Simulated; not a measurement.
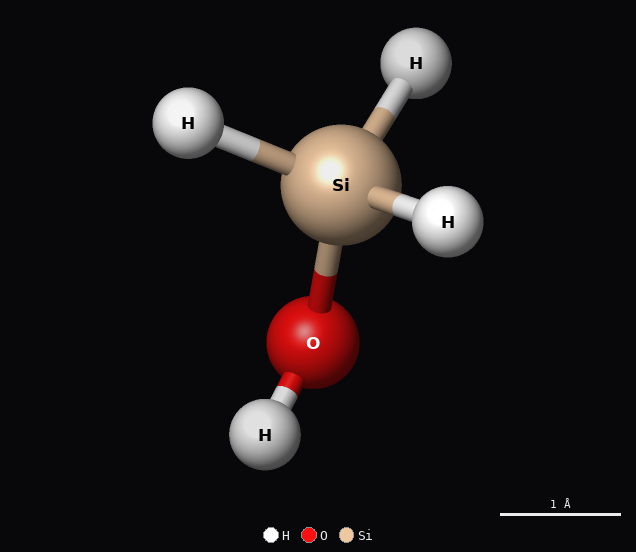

Every bond is drawn as one stick, whatever its order.

The computed structure is the end point of a PBE0-D4/def2-TZVP optimisation.

Identify the structure.

The molecule is H4OSi. This geometry has Cs symmetry. Coordination: 1 O bent; 1 Si tetrahedral.

The parts below concern this one geometry. Atoms keep their numbers from picture to picture.

### Geometry

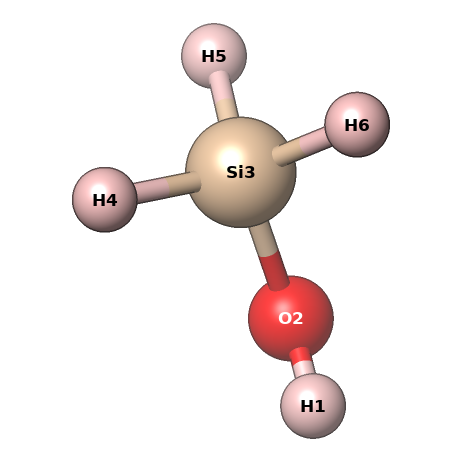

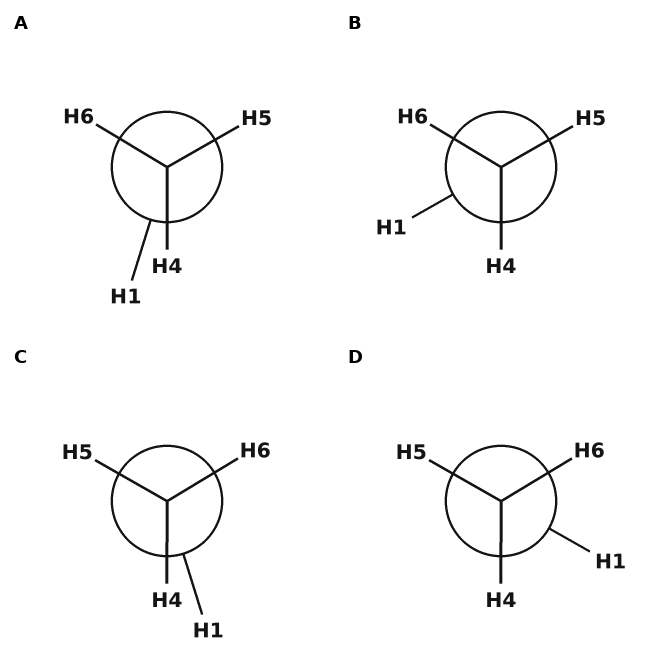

Atoms fade into the background with distance from the viewer. Bonds that would overlap in a projection are set slightly apart.

Question: Which Newman projection shows the view along Si3–O2, with Si3 in front?

Answer: D. The torsion angle H4–Si3–O2–H1 is −60°, synclinal (gauche).

### Electronic properties

Method: RHF-CCSD(T), frozen core/def2-TZVPP.

Question: What is the T1 diagnostic?

Answer: 0.011.

### Vibrations

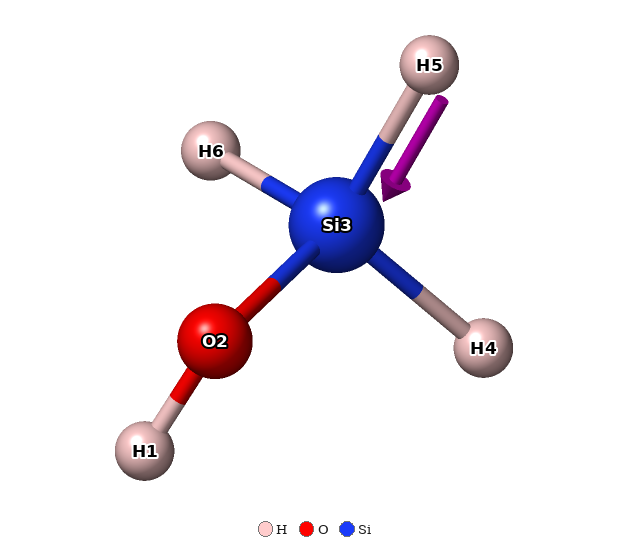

The arrows show one normal mode. Harmonic vibrations computed with RKS PBE0-D4/def2-TZVP at a stationary point of the same level.

Question: What kind of motion is it?

Answer: Mostly Si–H stretching.

Question: At what wavenumber does it lie?

Answer: 2259 cm⁻¹; it is mode 11 of 12 counted from the lowest.

### Dipole moment

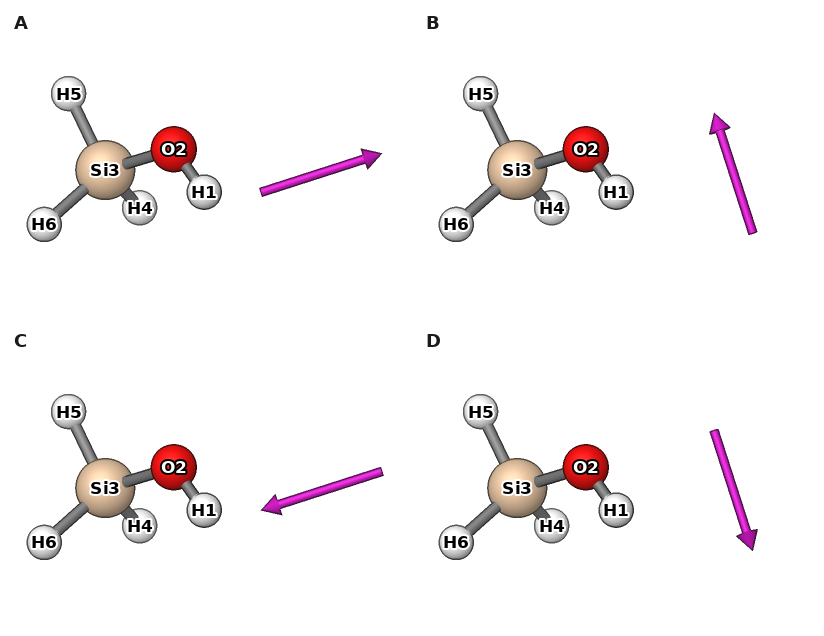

The same molecule four times, each with an arrow. Properties computed with RKS PBE0-D4/def2-TZVP.

Question: Which arrow points along the dipole moment, from the negative to the positive end?

Answer: D. The dipole moment is 1.36 D; it points from the side of H5 to the side of H1 (the outermost atoms at the two ends).

### Charges

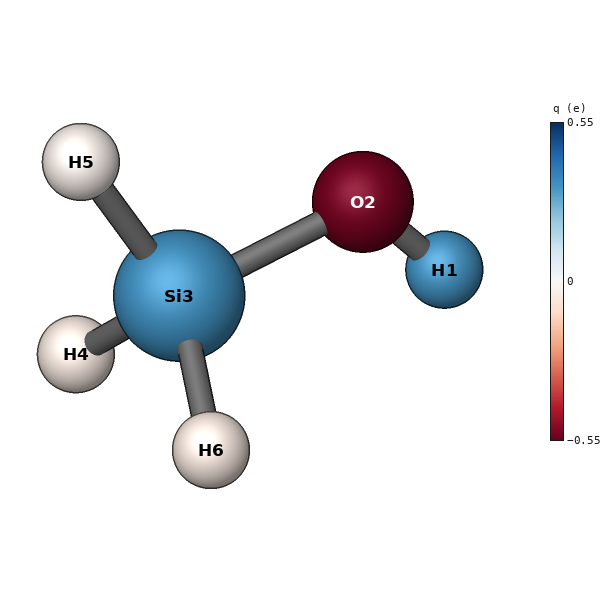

Atoms are coloured by their Mulliken charges. Method: RKS PBE0-D4/def2-TZVP.

Question: Which atom carries the highest charge (most positive or least negative)?

Answer: Si3 (0.33 e).

Question: And the lowest?

Answer: O2 (−0.53 e).

List the Mulliken charges.

```tsv
atom	value (e)
H1	0.32
O2	−0.53
Si3	0.33
H4	−0.05
H5	−0.03
H6	−0.05
```

Mulliken values depend strongly on the basis set and can even reverse the polarity of a bond.

Wall time of the runs with 6 atoms in the input: CCSD(T)/def2-TZVPP, 2.6 s; PBE0-D4/def2-TZVP relaxation, 6.5 s; PBE0-D4/def2-TZVP vibrational analysis, 12 s. They ran on 4 threads of Arm Neoverse V1. Launch command: `dft run in.yaml --threads 4 --pin off --events-out ev --progress --plain --max-ram 9574MiB`. The times give a sense of scale, and aren't a controlled comparison. The hosts were shared, so the times are rough. The program was a development build.
